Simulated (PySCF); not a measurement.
**C5H9NSi: density, localisation and related maps**

Input file:

```
{"job": {"kind": "nmr", "xc": "PBE0", "basis": "pcSseg-1"}, "charge": 0, "multiplicity": 1}
N      3.495749    -0.037990    -0.546829
C      2.428712    -0.167773    -0.112882
C      1.085130    -0.324024     0.400207
C      0.382811    -1.632095    -0.027028
C     -1.109475    -1.480461     0.265818
C     -1.613346    -0.173475    -0.367426
Si    -0.170956     1.036250    -0.140055
H      1.135775    -0.281256     1.502925
H      0.537041    -1.786145    -1.108649
H      0.819907    -2.503991     0.484319
H     -1.671940    -2.356303    -0.094701
H     -1.257588    -1.443517     1.359279
H     -2.562635     0.172368     0.067357
H     -1.785647    -0.311445    -1.448000
H      0.249705     1.721489    -1.395738
H     -0.359813     2.045936     0.943189
```

Run with:

```sh
OMP_NUM_THREADS=1 python probes_run.py task.json out
```

Geometry: PBE0-D3(BJ)/def2-SVP.

The calculation used PBE0/pcSseg-1, SCF density, gas phase, non-relativistic in PySCF 2.14.0.

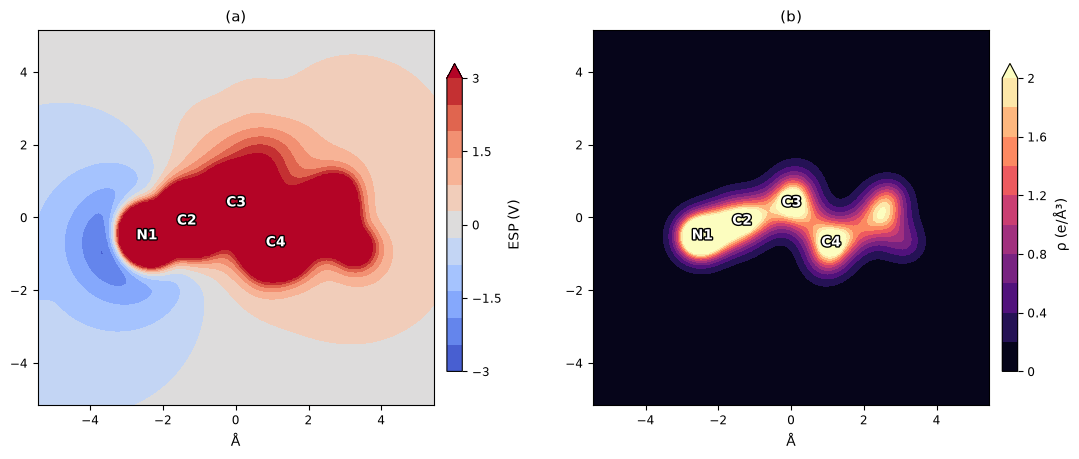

Figure 1. (a) molecular electrostatic potential; (b) total electron density on the plane of atoms C2, C3 and C4.

> Read the bonding off the picture.

- Atoms in the plane: N and C.
- C–N (1.16 Å): ρ is about 3.5 e/Å³ halfway.
- C–C (1.45 Å): ρ is about 1.8 e/Å³ halfway.
- C–C (1.54 Å): ρ is about 1.6 e/Å³ halfway.
- In this plane, outside the dense part of the molecule, the potential is most negative (−2.5 V) near N1.

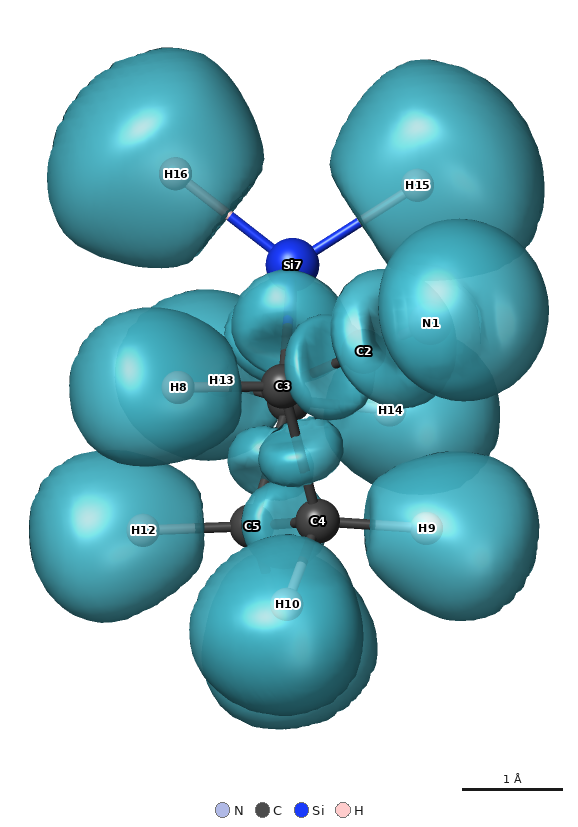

Figure 2. Isosurface of the ELF at 0.8 (cyan), seen at an oblique angle. Only the valence region is drawn (cores and ρ < 0.01 e/Å³ removed).

> Describe the localisation domains.

The surface consists of four regions between bonded C–C atoms (shared pairs), one region between bonded C–N atoms (shared pairs), two regions between bonded C–Si atoms (shared pairs), nine regions around hydrogen nuclei and one lobe on N, pointing away from the bonds (lone pairs).


C–N (1.16 Å): the ELF peaks at about 0.85 between the atoms; a short, multiple covalent bond. C–C (1.45 Å): the ELF peaks at about 0.95 between the atoms (a covalent bond).

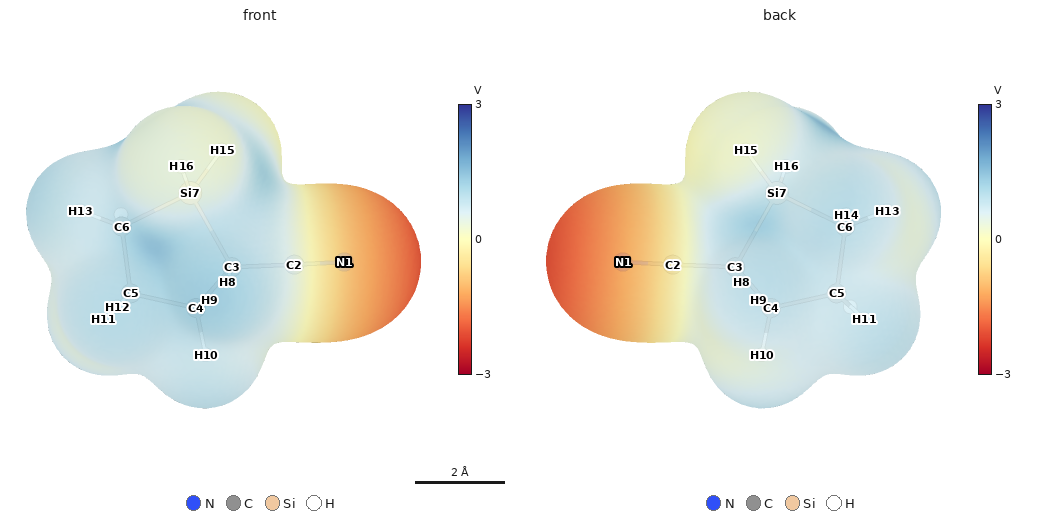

Figure 3. The molecular electrostatic potential painted on the density surface at 0.002 e/bohr³, seen from the front and from behind; the colour scale runs from red (negative) to blue (positive).

> Where is the surface potential most negative and most positive?

The most negative region (about −2.0 V) lies over N1, the most positive (about +1.4 V) over Si7. N1 is a likely acceptor of a hydrogen bond.

> How polar is the molecule by this calculation?

Its dipole moment is 4.86 D.

Time and hardware: the PBE0/pcSseg-1 NMR shielding run behind this (16 atoms in its input) needed 55 s of wall time on one thread of Arm Neoverse N1, with a peak memory of 0.81 GiB. The host was shared, so the time is rough.
